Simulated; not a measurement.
# Simulated STM of 2 layers of LiCl on Cu(100), part 2 of 3

What would an STM show on 2 layers of LiCl on Cu(100) at several biases?

Plane-wave DFT, PBE-D3(BJ), built-in PAW (the session's first sound run).

So far. Step 2 (Relaxation): The work function of the upper face is 3.52 eV.

## 3. Images and spectra

This step: plane-wave DFT, PBE-D3(BJ), built-in PAW; Tersoff-Hamann images.

In the Tersoff-Hamann model the current follows the density of the states between the Fermi level and the bias, at the tip's place. That density is a faint tail, so the mesh is dense, empty bands are added and converged tightly, and narrow windows give the spectrum.

Input file input.yaml:

```yaml
crystal:
  lattice:
    - [3.63452886, 0.0, 0.0]
    - [0.0, 3.63452886, 0.0]
    - [0.0, 0.0, 27.585]
  atoms:
    - { symbol: Cu, position: [0.0, 0.5, 0.3081384811] }
    - { symbol: Cu, position: [0.5, 0.0, 0.3081384811] }
    - { symbol: Cu, position: [0.0, 0.0, 0.3735725938] }
    - { symbol: Cu, position: [0.5, 0.5, 0.3735725938] }
    - { symbol: Cu, position: [0.0, 0.5, 0.4374575372] }
    - { symbol: Cu, position: [0.5, 0.0, 0.4374575372] }
    - { symbol: Cu, position: [0.0, 0.0, 0.497484793] }
    - { symbol: Cu, position: [0.5, 0.5, 0.5019697981] }
    - { symbol: Cl, position: [0.5, 0.5, 0.596811638] }
    - { symbol: Li, position: [0.0, 0.0, 0.6002739043] }
    - { symbol: Cl, position: [0.0, 0.0, 0.6904141468] }
    - { symbol: Li, position: [0.5, 0.5, 0.6834634941] }
kpoints:
  mp_grid: { grid: [16, 16, 1] }
hamiltonian:
  xc: pbe
  dispersion: d3bj
scf:
  occupations: { method: fermi_dirac, width: 0.05 }
  convergence: { dr2_threshold: 1.0e-09 }
  n_extra_bands: 25
efield:
  axis: 3
  dipole_correction: true
  ramp_position: 0.97
  ramp_width: 0.06
output:
  band_densities:
    - { e_range: [-0.2, 0] }
    - { e_range: [-0.7, 0] }
    - { e_range: [-1.5, 0] }
    - { e_range: [0, 0.2] }
    - { e_range: [0, 0.7] }
    - { e_range: [0, 1.5] }
    - { e_range: [-2.0, -1.8] }
    - { e_range: [-1.8, -1.6] }
    - { e_range: [-1.6, -1.4] }
    - { e_range: [-1.4, -1.2] }
    - { e_range: [-1.2, -1.0] }
    - { e_range: [-1.0, -0.8] }
    - { e_range: [-0.8, -0.6] }
    - { e_range: [-0.6, -0.4] }
    - { e_range: [-0.4, -0.2] }
    - { e_range: [0.2, 0.4] }
    - { e_range: [0.4, 0.6] }
    - { e_range: [0.6, 0.8] }
    - { e_range: [0.8, 1.0] }
    - { e_range: [1.0, 1.2] }
    - { e_range: [1.2, 1.4] }
    - { e_range: [1.4, 1.6] }
    - { e_range: [1.6, 1.8] }
    - { e_range: [1.8, 2.0] }
  band_residual_tolerance: 0.0001
  dos: { projected: true, e_range: [-5, 4] }
  write_potential: true
  write_density: true
  volumetric_format: npy
```

The run is started by

```sh
dft run input.yaml --threads 4 --pin off --max-ram 6144MiB --backend cpu --events-out ev --progress --plain --runs-dir out
```

Numbers of over 12 decimals in the logs are rounded to 6 here.

What it wrote:

```text
[...]
Crystal: 12 atoms, lattice volume = 364.392 Å³
Basis set: ecut = 420 eV, 7077 PW (Γ)
Bands: 111, of which v1, the nominal top of the filled ones, is band 86 counted from 1 (85 counted from 0)
Symmetry: 8 space group operations
[...]
k-points: 45 of 256
[...]
SCF iter   1: F=—  HF=-55578.706569 eV  |F-HF|=—  |Δ(HF+E_count)|=         —  Δρ=1.34e-3  dr2=1.81e-2  ethr=1.77e-3  p=0.056 e·Å  D=2.77e-2 V/Å  ΔV_dip=-0.77 eV  dr2_dipole=8.90e-5  V_vac-E_F(+/−)=3.69/4.45 eV  ⟨swp⟩=6.8  Hψ=21094  notcnv=0  defer=525
[...]
SCF iter  14: F=-55578.713854 eV  HF=-55578.713854 eV  |F-HF|=5.38e-10  |Δ(HF+E_count)|=   2.35e-9  Δρ=3.04e-7  dr2=3.31e-10  ethr=1.00e-12  p=0.070 e·Å  D=3.48e-2 V/Å  ΔV_dip=-0.96 eV  dr2_dipole=2.78e-11  V_vac-E_F(+/−)=3.52/4.48 eV  ⟨swp⟩=4.2  Hψ=12433  notcnv=0
SCF 1 converged in 14 iterations: F = -55578.713854 eV  dr2 = 3.31e-10
[...]
WARN: The output density's exchange-correlation potential varies sharply where the density is thin. Do not read a vacuum level from v_tot or v_xc, or from such a field of the output density. On a cell that repeats whose density bears no net charge and no dipole along the vacuum's axis use v_es (v_loc + v_h of the components); under efield.dipole_correction with no amplitude use v_es + v_field, which holds any externa [...]
SCF converged after 14 iterations
Free energy (F): -55578.713854 eV
[...]
Internal energy: -55578.690316 eV  (E = F + TS)
E sigma→0 (E₀):  -55578.702085 eV
Entropy (-TS):   -0.023538 eV (-1.962 meV/atom)
Fermi energy:    3.127274 eV
Dipole field:    D = 0.034829 V/Å  (p = 0.070138 e·Å, saw-weighted, corrected)
Work function:   Φ+ = 3.5185 eV   Φ− = 4.4793 eV
[...]
--- Band table (eV; the first three rows and the last of 45) ---
  k-point 0: bands = [... 82 lower, 1.6903, 1.8763, 2.0618, 3.0444, 4.6147, 5.3788, 5.3788, 5.6407, ... 21 higher]
  k-point 1: bands = [... 82 lower, 1.6902, 1.8477, 2.0281, 3.1165, 4.7013, 5.0585, 5.4842, 5.6809, ... 21 higher]
  k-point 2: bands = [... 82 lower, 1.7187, 1.7770, 1.9417, 3.3110, 4.3181, 4.9446, 5.7806, 5.7843, ... 21 higher]
  k-point 44: bands = [... 82 lower, 2.5956, 2.7657, 2.7657, 2.7924, 2.9275, 2.9275, 3.0717, 3.0731, ... 21 higher]
--- Band densities, each state counted as filled ---
  window                                       electrons  max residual (eV)  cut levels
  e_range: [-0.2, 0]                            0.648438             3.0e-6           0
  e_range: [-0.7, 0]                            1.914062             3.0e-6           0
  e_range: [-1.5, 0]                            7.726562             3.0e-6           0
  e_range: [0, 0.2]                             0.421875             4.8e-5           0
  e_range: [0, 0.7]                             1.906250             4.9e-5           0
  e_range: [0, 1.5]                             3.820312             4.9e-5           0
  e_range: [-2, -1.8]                           6.773438             1.9e-6           0
  e_range: [-1.8, -1.6]                         8.554688             1.8e-6           0
  e_range: [-1.6, -1.4]                         6.179688             2.0e-6           0
  e_range: [-1.4, -1.2]                         1.351562             2.3e-6           0
  e_range: [-1.2, -1]                           0.820312             2.2e-6           0
  e_range: [-1, -0.8]                           0.531250             2.5e-6           0
  e_range: [-0.8, -0.6]                         0.593750             2.3e-6           0
  e_range: [-0.6, -0.4]                         0.601562             2.2e-6           0
  e_range: [-0.4, -0.2]                         0.445312             2.1e-6           0
  e_range: [0.2, 0.4]                           0.562500             4.8e-5           0
  e_range: [0.4, 0.6]                           0.640625             4.9e-5           0
  e_range: [0.6, 0.8]                           0.437500             2.7e-5           0
  e_range: [0.8, 1]                             0.468750             3.7e-5           0
  e_range: [1, 1.2]                             0.593750             3.1e-5           0
  e_range: [1.2, 1.4]                           0.312500             3.2e-5           0
  e_range: [1.4, 1.6]                           0.601562             3.0e-5           0
  e_range: [1.6, 1.8]                           0.343750             2.8e-5           0
  e_range: [1.8, 2]                             0.531250             2.8e-5           0
```

Wall time 73 s (4 threads of AMD EPYC 7B13 (Zen 3), shared host); peak memory 2.4 GiB; 4.7 min of CPU time.

In the SCF lines HF is the Harris–Foulkes energy and dr2 the Hartree energy of the density residual, in eV; the loop may stop once dr2 is under the threshold and the program's other checks hold. Hψ counts applications of the Hamiltonian.

This step gave:

* energy at zero smearing: -55578.7021 eV
* work function, lower face: 4.479 eV
* dipole along the normal: 0.07014 e·Å
* decay constant at -0.2 V: 0.9850 Å⁻¹
* decay constant at -0.7 V: 1.028 Å⁻¹
* decay constant at -1.5 V: 1.085 Å⁻¹
* decay constant at +0.2 V: 0.9345 Å⁻¹
* decay constant at +0.7 V: 0.9646 Å⁻¹
* decay constant at +1.5 V: 0.8292 Å⁻¹
* step between the vacuum levels: -0.9607 eV

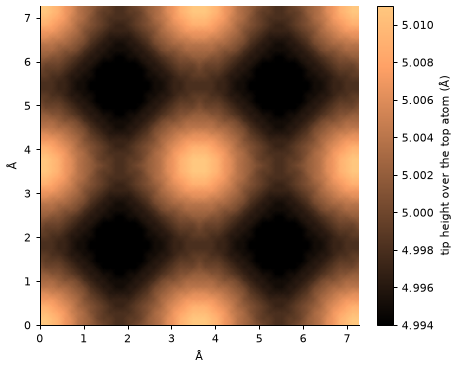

Tip height over the top atom over a1 and a2. Constant current at the density 1.558e-08 e/Å^3, sample bias -0.2 V. The cell is repeated, with its origin at the lower left corner.

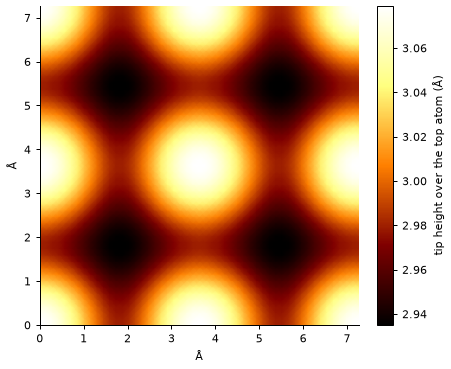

Tip height over the top atom over a1 and a2. Constant current at the density 1.115e-06 e/Å^3, sample bias -0.7 V. The cell is repeated, with its origin at the lower left corner.

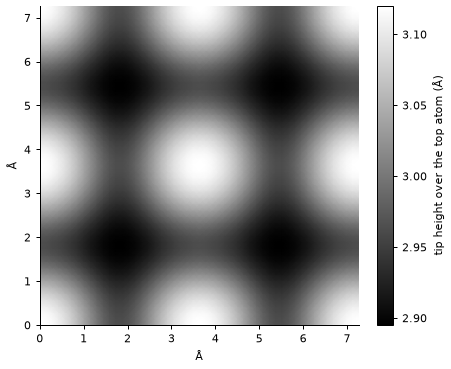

Tip height over the top atom over a1 and a2. Constant current at the density 1.764e-06 e/Å^3, sample bias -1.5 V. The cell is repeated, with its origin at the lower left corner.

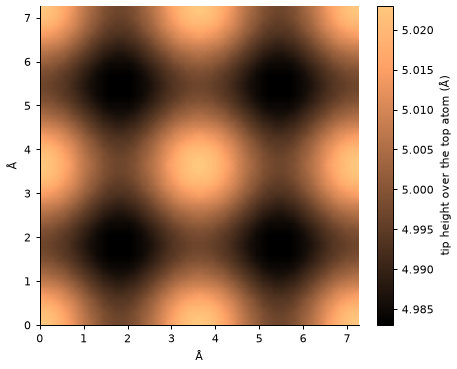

Tip height over the top atom over a1 and a2. Constant current at the density 2.314e-08 e/Å^3, sample bias -1.5 V. The cell is repeated, with its origin at the lower left corner.

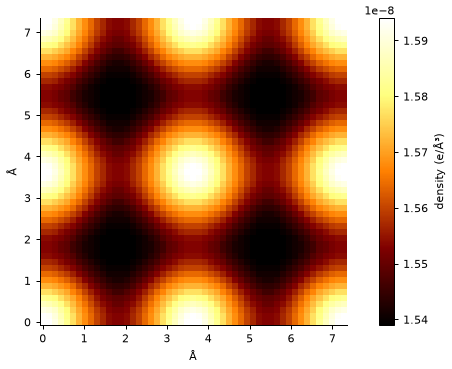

Density over a1 and a2. Constant height 5 Å over the top atom, sample bias -0.2 V. The cell is repeated, with its origin at the lower left corner.

The local density of states 4 A over the top atom by energy, zero at the Fermi level; values in e/(Å³ eV):

```tsv
energy (eV)	mean over the cell	over Cl (atom 11)	over Li (atom 12)
-1.90	1.6e-7	2.0e-7	1.3e-7
-1.70	1.3e-7	1.7e-7	9.8e-8
-1.50	1.4e-7	1.7e-7	1.1e-7
-1.30	8.8e-8	1.2e-7	6.5e-8
-1.10	3.3e-8	5.1e-8	2.3e-8
-0.90	3.5e-8	2.6e-8	4.4e-8
-0.70	3.4e-8	5.6e-8	1.7e-8
-0.50	9.8e-8	8.6e-8	1.1e-7
-0.30	4.4e-8	6.7e-8	2.5e-8
-0.10	5.7e-7	6.0e-7	5.4e-7
0.10	5.0e-7	5.7e-7	4.4e-7
0.30	3.7e-7	4.7e-7	2.8e-7
0.50	4.5e-7	5.2e-7	3.9e-7
0.70	1.0e-7	1.1e-7	9.9e-8
0.90	2.2e-7	2.5e-7	2.0e-7
1.10	2.5e-7	3.0e-7	2.2e-7
1.30	1.3e-6	1.2e-6	1.4e-6
1.50	1.4e-5	1.4e-5	1.3e-5
1.70	8.5e-6	8.8e-6	8.3e-6
1.90	2.0e-5	2.0e-5	2.0e-5
```

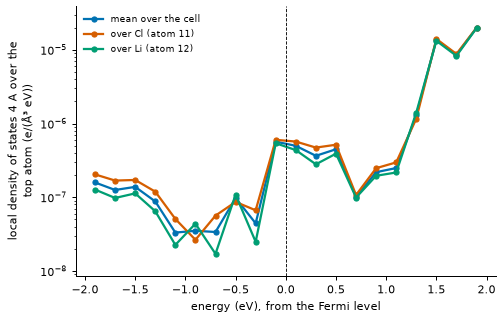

Local density of states 4 A over the top atom against energy.

States from 0 to 0.2 eV. Table of planar mean of the window's density by height over the top atom:

```tsv
height over the top atom (Å)	planar mean of the window's density (e/Å³)
1.50	7.4e-6
1.75	5.0e-6
2.00	3.4e-6
2.25	2.2e-6
2.50	1.5e-6
2.75	9.6e-7
3.00	6.2e-7
3.25	4.0e-7
3.50	2.5e-7
3.75	1.6e-7
4.00	1.0e-7
4.25	6.2e-8
4.50	3.9e-8
4.75	2.4e-8
5.00	1.5e-8
5.25	9.1e-9
5.50	5.6e-9
5.75	3.4e-9
6.00	2.0e-9
6.25	1.2e-9
6.50	6.4e-10
6.75	3.2e-10
7.00	1.4e-10
```

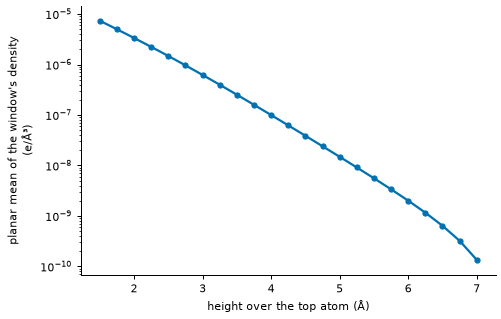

Planar mean of the window's density, plotted against height over the top atom.

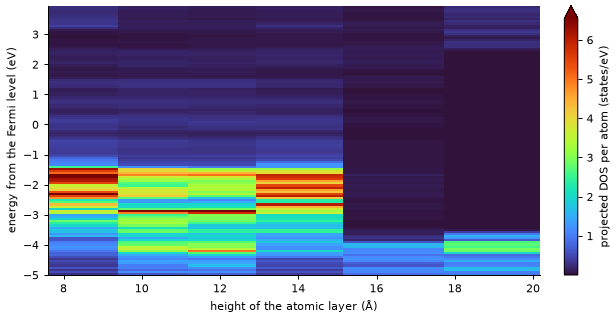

Projected DOS per atom over height of the atomic layer and energy from the Fermi level. Layers: Cu2 Cu2 Cu2 Cu2 LiCl LiCl from below.

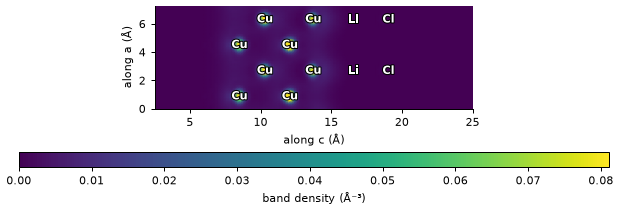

Band density in the ca plane at fractional y = 0.000, with atoms of Cu and Li and Cl within 0.2 Å of it. The map starts off the cell's origin, so that atoms lie inside it. The far vacuum is left out of the map.

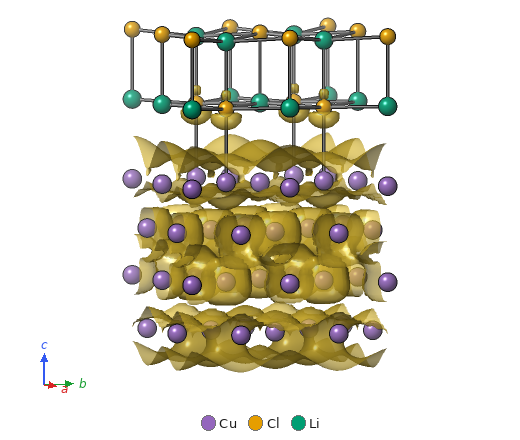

Surface of band density = 0.0037 Å⁻³, which holds about 70 % of the integral of its size. 2×2×1 cells are drawn.

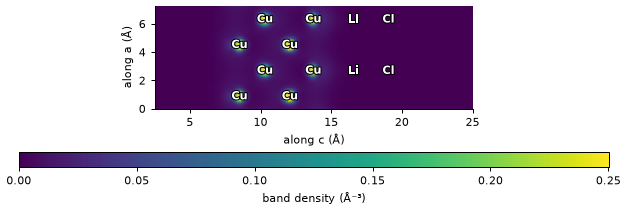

Band density in the ca plane at fractional y = 0.000, with atoms of Cu and Li and Cl within 0.2 Å of it. The map starts off the cell's origin, so that atoms lie inside it. The far vacuum is left out of the map.

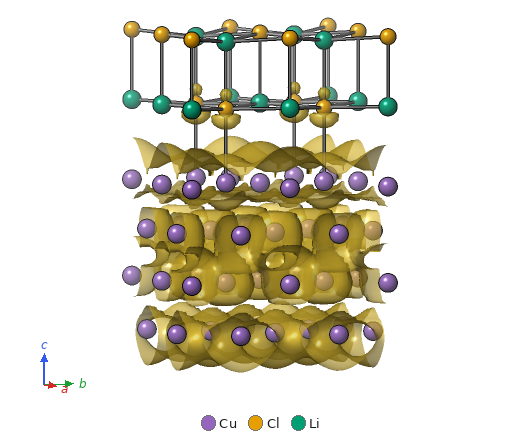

Surface of band density = 0.01 Å⁻³, which holds about 70 % of the integral of its size. 2×2×1 cells are drawn.

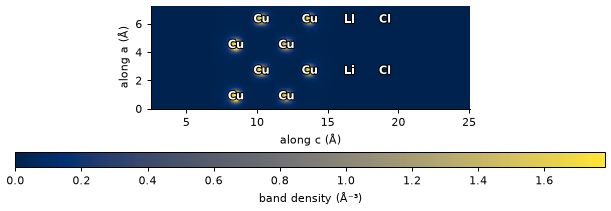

Band density in the ca plane at fractional y = 0.000, with atoms of Cu and Li and Cl within 0.2 Å of it. The map starts off the cell's origin, so that atoms lie inside it. The far vacuum is left out of the map.

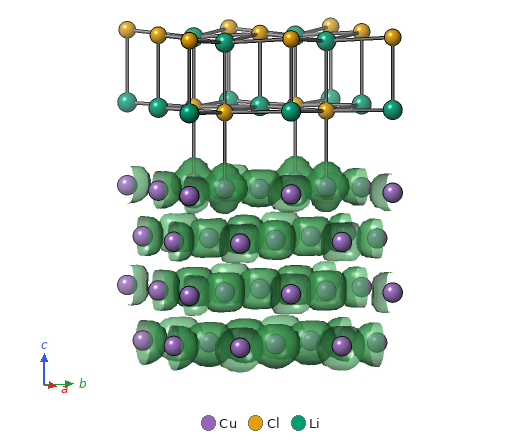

Surface of band density = 0.074 Å⁻³, which holds about 70 % of the integral of its size. 2×2×1 cells are drawn.

By hand: a state at energy E under a flat barrier decays with κ = 0.512 √(barrier in eV) Å⁻¹. For the window at +0.2 V the mean barrier is 3.52 − (+0.10) = 3.42 eV, so κ = 0.95 Å⁻¹ for states at the zone centre; the fit gives 0.93 Å⁻¹. The two agree.

Over the biases and setpoints the corrugation runs from 0.018 to 0.38 Å.

## 4. A changed input

A run with a changed input: it repeats the earlier run that gave the images with kpoints.mp_grid.grid from [16, 16, 1] to [4, 4, 1]; its output block differs too.

input.yaml, the sections that differ from step 3:

```yaml
kpoints:
  mp_grid: { grid: [4, 4, 1] }
output:
  band_densities: [{ e_range: [-0.7, 0] }, { e_range: [0, 0.7] }]
  write_potential: true
  write_density: true
  volumetric_format: npy
# crystal, hamiltonian, scf, efield: as in step 3
```

What it wrote:

```text
[...]
Crystal: 12 atoms, lattice volume = 364.392 Å³
Basis set: ecut = 420 eV, 7077 PW (Γ)
Bands: 111, of which v1, the nominal top of the filled ones, is band 86 counted from 1 (85 counted from 0)
Symmetry: 8 space group operations
[...]
k-points: 6 of 16
[...]
SCF iter   1: F=—  HF=-55578.760565 eV  |F-HF|=—  |Δ(HF+E_count)|=         —  Δρ=2.23e-3  dr2=3.18e-2  ethr=1.77e-3  p=0.056 e·Å  D=2.77e-2 V/Å  ΔV_dip=-0.77 eV  dr2_dipole=3.19e-3  V_vac-E_F(+/−)=3.61/4.38 eV  ⟨swp⟩=7.0  Hψ=2825  notcnv=0  defer=56
[...]
SCF iter  12: F=-55578.764570 eV  HF=-55578.764570 eV  |F-HF|=5.12e-9  |Δ(HF+E_count)|=  5.53e-10  Δρ=5.97e-7  dr2=9.03e-10  ethr=1.00e-12  p=0.076 e·Å  D=3.80e-2 V/Å  ΔV_dip=-1.05 eV  dr2_dipole=5.55e-12  V_vac-E_F(+/−)=3.41/4.46 eV  ⟨swp⟩=14.8  Hψ=3692  notcnv=0
SCF 1 converged in 12 iterations: F = -55578.764570 eV  dr2 = 9.03e-10
[...]
SCF converged after 12 iterations
Free energy (F): -55578.764570 eV
[...]
Internal energy: -55578.753363 eV  (E = F + TS)
E sigma→0 (E₀):  -55578.758966 eV
Entropy (-TS):   -0.011207 eV (-0.934 meV/atom)
Fermi energy:    3.201833 eV
Dipole field:    D = 0.037962 V/Å  (p = 0.076447 e·Å, saw-weighted, corrected)
Work function:   Φ+ = 3.4114 eV   Φ− = 4.4585 eV
[...]
--- Band table (eV; the first three rows and the last of 6) ---
  k-point 0: bands = [... 82 lower, 1.6991, 1.8485, 2.0744, 3.0456, 4.6051, 5.3798, 5.3798, 5.6077, ... 21 higher]
  k-point 1: bands = [... 82 lower, 1.6369, 1.7346, 2.0192, 2.6780, 3.9022, 4.4045, 5.6921, 6.1487, ... 21 higher]
  k-point 2: bands = [... 82 lower, 1.5908, 1.6404, 1.9505, 2.0681, 3.3029, 3.6552, 5.5933, 6.1615, ... 21 higher]
  k-point 5: bands = [... 82 lower, 2.5750, 2.7699, 2.7699, 2.7777, 2.9104, 2.9104, 3.0944, 3.0969, ... 21 higher]
--- Band densities, each state counted as filled ---
  window                                       electrons  max residual (eV)  cut levels
  e_range: [-0.7, 0]                            1.625000             1.8e-6           0
  e_range: [0, 0.7]                             3.000000             2.6e-5           0
```

Wall time 7.2 s (4 threads); peak memory 1.1 GiB.

```tsv
quantity	this run	earlier run	difference
work function, upper face (eV)	3.411	3.519	-0.11
work function, lower face (eV)	4.459	4.479	-0.021
dipole along the normal (e·Å)	0.07645	0.07014	0.0063
decay constant at -0.7 V (Å⁻¹)	0.9398	1.028	-0.088
corrugation at -0.7 V, setpoint from 3 Å (Å)	0.2244	0.1451	0.079
decay constant at +0.7 V (Å⁻¹)	1.091	0.9646	0.13
corrugation at +0.7 V, setpoint from 3 Å (Å)	0.1090	0.3755	-0.27
```

What moves beyond 0.01 in its unit (for the dipole 0.5 % and 5e-5 e·Å, for corrugations under 0.1 Å a tenth of their size): corrugation at +0.7 V, setpoint from 3 Å (-0.267 Å), dipole along the normal (+0.00631 e·Å), decay constant at +0.7 V (+0.126 Å⁻¹), work function, upper face (-0.107 eV) and decay constant at -0.7 V (-0.0884 Å⁻¹), among others.

The change shows in the results, which are not taken further.

[end of part 2 of 3]

[Logs are printed without paths, hosts, clocks, repeated set-up lines and the standing remarks that a program may print on its own settings, such as how far it seeks lower states.]

[Hosts, paths, dates, database ids (printed as entryN), source tags and the programs' standing remarks are cut or masked in the printed files.]
